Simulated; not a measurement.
# How long are the bonds of Si₀.₉₈₄C₀.₀₁₆?

A diamond-type alloy, Si₀.₉₈₄C₀.₀₁₆, in a cell of 64 atoms, relaxed to a mean lattice constant of 5.435 Å. A PBE calculation by the program (a plane-wave cutoff of 420 eV and 2 × 2 × 2 k-points). The mixed sites were filled at random, and cell and atoms were relaxed.

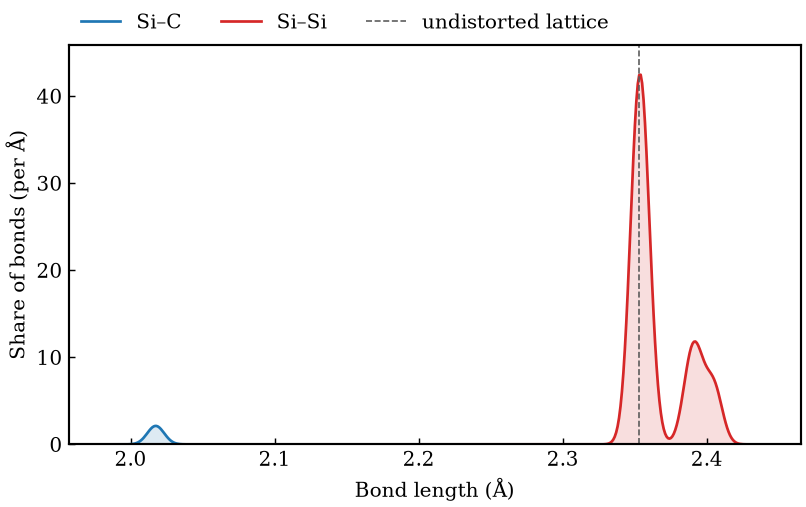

Si–C bonds average 2.018 Å and Si–Si bonds 2.366 Å. On the undistorted lattice of this size all of them would measure 2.353 Å (dashed). Diffraction measures that mean lattice, while each kind of bond stays nearer to its own length. The curves are smoothed by 0.006 Å.

Run time: 2.2 min on 4 threads of Intel Xeon at 2.80GHz (Skylake/Cascade Lake), shared host (cell relaxation, PBE, Si63C, 64 atoms, k-mesh 2×2×2, cutoff 420 eV).
